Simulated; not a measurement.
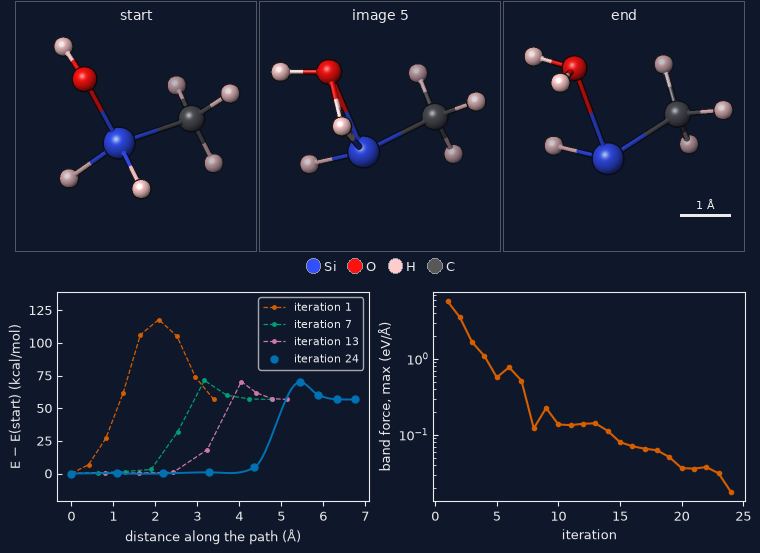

NEB run on CH6OSi. Images are numbered from 0 (start) to 8 (end). The plot follows the band through its iterations. Style: ball-and-stick. Shown at a tilt.

Theory: RKS PBE-D4/6-31G* in the program. Run with 7 movable images; climbing image; force threshold 0.03 eV/Å; iteration limit 60; starting path through a guess of the saddle point.

Did the band converge, and can the barrier be trusted?

Answer. The result is final at these settings. The band converged in 24 iterations. The largest component of the band force went from 5.7 to 0.018 eV/Å. The climbing image converged on the top of the path. Its vibrational analysis gives one imaginary mode (1241i cm⁻¹), as a transition state must have. The first iteration put the highest image at 117.9 kcal/mol. Forward barrier 70.1 kcal/mol, backward barrier 13.4 kcal/mol, with image 5 at the top; the reaction energy is +56.7 kcal/mol.

Wall-clock times: PBE-D4/6-31G* vibrational analysis, 46 s; PBE-D4/6-31G* path search (9 atoms), 3.6 min. They ran on one thread of Arm Neoverse V2. This isn't a like-for-like benchmark. The hosts were shared, and the program was a development build.
